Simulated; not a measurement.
# Relaxing 50SiO₂–25Al₂O₃–25CaO (mol %) glass with density-functional theory

A 50SiO₂–25Al₂O₃–25CaO (mol %) glass at 2.71 g/cm³. 117 atoms were melted at 4500 K with the pair potential of Pedone and co-workers (2006) and cooled to 300 K at 20 K/ps. After that the atoms were relaxed with PBE in the fixed cell. The plots compare the cell that the potential left with the relaxed one, as smoothed shares.

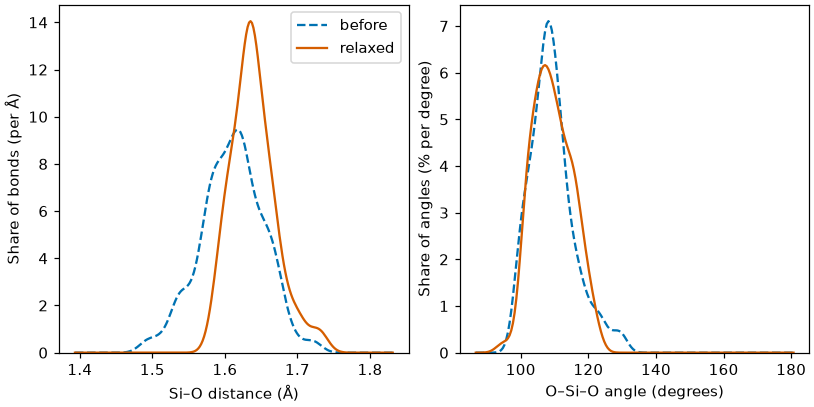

The mean Si–O bond goes from 1.610 to 1.640 Å, and its spread from 0.043 to 0.030 Å. The O–Si–O angles average 109.3° before and 109.4° after, with standard deviations of 6.5° and 5.8°. The relaxation frees 75 meV per atom; the start was a snapshot at 300 K, so about 39 meV of it is heat, and part of the first spread is thermal motion. No Si atom changes its number of O neighbours.

Values given without a source come from calculations.

What the underlying runs cost (PBE, CaAl2Si2O8, 117 atoms, k-mesh 1×1×1, cutoff 420 eV), all on 4 threads of AMD EPYC 9R45 (Zen 5), shared host:

| run | wall time |
| --- | --- |
| SCF | 6 s |
| relaxation of atoms | 3.2 min |
